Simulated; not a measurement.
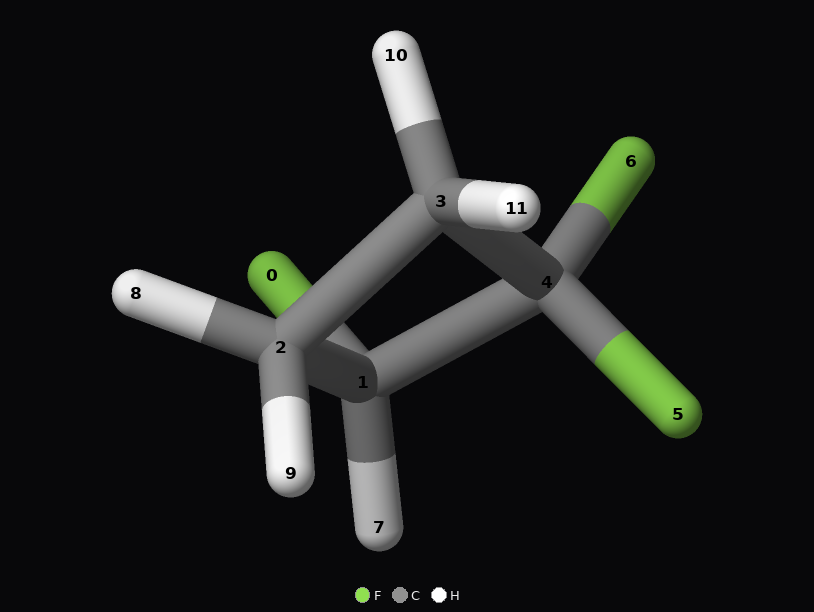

The picture shows the input geometry. Atoms are numbered from 0, in the order of the input.

Input:

```yaml
crystal:
  periodic: [false, false, false]
  atoms:
    - {symbol: F, position_ang: [-1.679806, 0.548062, 1.058867]}
    - {symbol: C, position_ang: [-0.533601, 0.852936, 0.372444]}
    - {symbol: C, position_ang: [-0.475039, 0.136243, -0.985794]}
    - {symbol: C, position_ang: [0.394103, -0.980297, -0.355912]}
    - {symbol: C, position_ang: [0.640105, -0.041129, 0.818515]}
    - {symbol: F, position_ang: [1.811601, 0.635318, 0.695169]}
    - {symbol: F, position_ang: [0.592133, -0.549814, 2.057089]}
    - {symbol: H, position_ang: [-0.366099, 1.930452, 0.415870]}
    - {symbol: H, position_ang: [-1.447699, -0.158794, -1.375303]}
    - {symbol: H, position_ang: [0.057803, 0.722492, -1.734078]}
    - {symbol: H, position_ang: [-0.198931, -1.838881, -0.041982]}
    - {symbol: H, position_ang: [1.282329, -1.311789, -0.890785]}
basis:
  gaussian: {orbitals: "6-31G*"}
hamiltonian: {xc: {name: BLYP}, dispersion: d3bj}
md: {timestep: 0.5 fs, n_steps: 20, ensemble: nvt_nose_hoover, temperature: 500, initial_velocities: maxwell_boltzmann, seed: 177}
```

Command:

```sh
dft run in.yaml --threads 4 --pin off --events-out ev --progress --plain --max-ram 11315MiB
```

What the program printed (its end):

```
mean field -12375.61140251 eV, -454.7953305517 hartree, gradient 2.2e-5 eV, S^2 0.000000; 1 other end points of the search recorded, 0 dependent functions left out
the calculation of the forces begins
reference -12375.61162950 eV, -454.7953388932 hartree; 28, 28 occupied and 87, 87 virtual orbitals, 1260 factors
md step    20: t =    10.00 fs  T =   289.1 K  F+E_penalty+E_count = -12376.10160095 eV  E_kin = 0.373629 eV  conserved = -12375.72891022 eV  (51 SCF iters)
Total energy: -12376.10182794 eV, -454.8133533536 hartree
Atom 0 at    -1.706647     0.567409     1.024799 Å, force    -0.196048    -0.212618     0.847902 eV/Å
Atom 1 at    -0.504926     0.834763     0.391739 Å, force    -0.403966     0.663926    -0.660159 eV/Å
Atom 2 at    -0.532549     0.162127    -0.961978 Å, force     1.189055    -1.360425    -0.414318 eV/Å
Atom 3 at     0.428229    -1.006128    -0.328797 Å, force    -0.103932     1.430474    -1.360679 eV/Å
Atom 4 at     0.695105    -0.039544     0.830010 Å, force    -1.468609    -0.349746     0.136633 eV/Å
Atom 5 at     1.850718     0.675175     0.653718 Å, force     0.460846    -0.097379     0.548041 eV/Å
Atom 6 at     0.546686    -0.600652     2.085730 Å, force     0.749369     0.409334    -0.061079 eV/Å
Atom 7 at    -0.391883     1.893903     0.279212 Å, force     0.408103     1.206857     0.691285 eV/Å
Atom 8 at    -1.557970    -0.082350    -1.220511 Å, force    -0.279635    -0.415259    -0.327009 eV/Å
Atom 9 at    -0.038155     0.713047    -1.794583 Å, force    -0.162617    -0.186781     0.427514 eV/Å
Atom 10 at    -0.072125    -1.901257    -0.046754 Å, force    -0.721136    -0.897072     0.425296 eV/Å
Atom 11 at     1.294343    -1.240510    -0.933854 Å, force     0.528570    -0.191312    -0.253428 eV/Å
Dipole moment:     0.024487    -0.019853    -0.421671 e Å
```

The run converged.

Run time: the run behind this (12 atoms in its input) took 31 s of wall time on 4 threads of Intel Xeon Platinum 8259CL. The host was shared, so the time is rough. The program was a development build.
